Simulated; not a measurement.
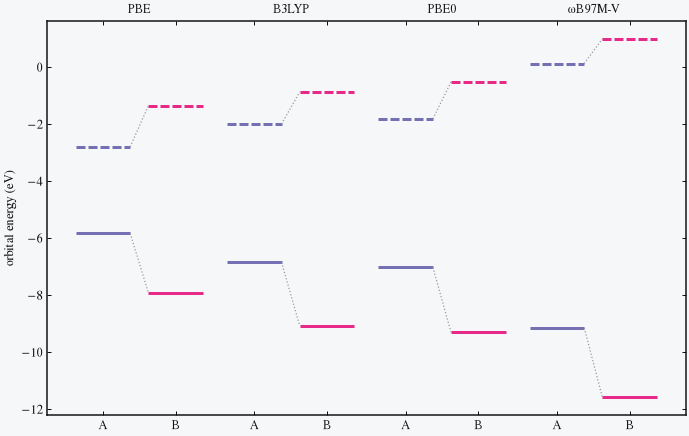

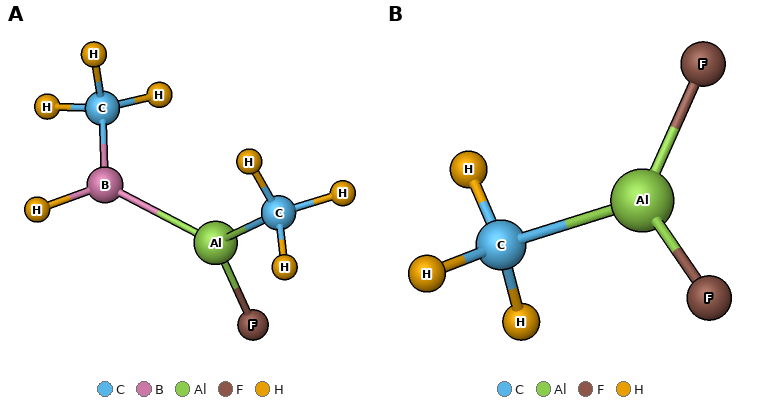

One change: A, C₂H₇AlBF (SMILES C[BH][Al]([CH3])[F]), becomes B, CH₃AlF₂ (SMILES [CH3][Al]([F])[F]). CH₄B (bound through B) on Al is replaced by F. HOMO (solid) and LUMO (dashed) computed in def2-TZVPP at PBE0-D4/def2-TZVP geometries, both minima by their frequencies, gas phase. Empty levels above zero depend strongly on the basis.

What does the change do to HOMO and LUMO?

PBE: the HOMO falls by 2.08 eV, the LUMO rises by 1.44 eV, and the separation goes from 3.04 to 6.56 eV. B3LYP: the HOMO falls by 2.23 eV, the LUMO rises by 1.13 eV, and the separation goes from 4.85 to 8.21 eV. PBE0: the HOMO falls by 2.28 eV, the LUMO rises by 1.29 eV, and the separation goes from 5.21 to 8.79 eV. ωB97M-V: the HOMO falls by 2.44 eV, the LUMO rises by 0.87 eV, and the separation goes from 9.28 to 12.58 eV.

Do the functionals agree on the effect?

They agree on the direction for both levels; the HOMO shift lies between −2.44 and −2.08 eV and the LUMO shift between 0.87 and 1.44 eV, while the separations themselves differ by up to 6.2 eV between functionals.

Caveats: one conformer of each flexible molecule.
